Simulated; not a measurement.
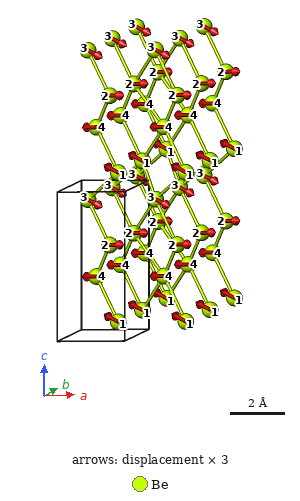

This is a relaxation of solid Be (built on the iodine_64 type) (coarse preliminary run). The starting structure is drawn; red arrows show the displacements (the part carried along by the change of the cell is left out), 3 times their true length.

A ball-and-stick model of the cell of the calculation, repeated 2 × 3 × 2 with one cell outlined, seen slightly off an axis.

Case: iodine type (Cmce, No. 64).

Computed with DFT PBE, scalar-relativistic, plane waves, PAW. Set-up: plane-wave cutoff 420 eV; k-point mesh 8 × 8 × 4; occupations gaussian; smearing width 0.1 eV; no spin polarisation; cell and atoms relaxed; force threshold 0.04 eV/Å; at most 70 steps.

### What happened in the run?

After 9 accepted moves (12 points after the start) the energy has fallen by 4.733 eV per cell of the calculation. The largest force component goes from 4.8 to 0.00028 eV/Å. The pressure goes from 23.23 to 0.02 GPa. The line search rejected the trial step at point 8 of the run. At 2 points the geometry stayed and the basis and grid were re-selected for the new cell (energy shift of 2.8 meV per cell of the calculation at most each time). The largest moves relative to the cell, 0.32 Å, are those of Be1, Be2, Be3 and Be4. Be4 goes roughly along [−1 1 0]. The drawn cell changes as follows: a = b 2.525 → 2.223 Å (−12.0 %), c 5.679 → 6.394 Å (+12.6 %), γ 66.9° → 90.0°; the volume changes by −5.1 %. Near-neighbour distances that change, for instance: Be1–Be3 1.570 → 2.242 Å, Be1–Be4 2.592 → 2.242 Å, Be1–Be3 (another image) 2.552 → 2.242 Å, Be1–Be1 2.525 → 2.223 Å. Bond angles that change, for instance: Be3–Be1–Be4 105.2° → 90.9°, Be3–Be1–Be4 167.0° → 180.0°, Be3–Be1–Be4 169.5° → 180.0°. The space group (tolerance 0.01 Å) goes from Cmce (No. 64) to I4/mmm (No. 139). The run took of the order of 12 core-seconds on a shared host.
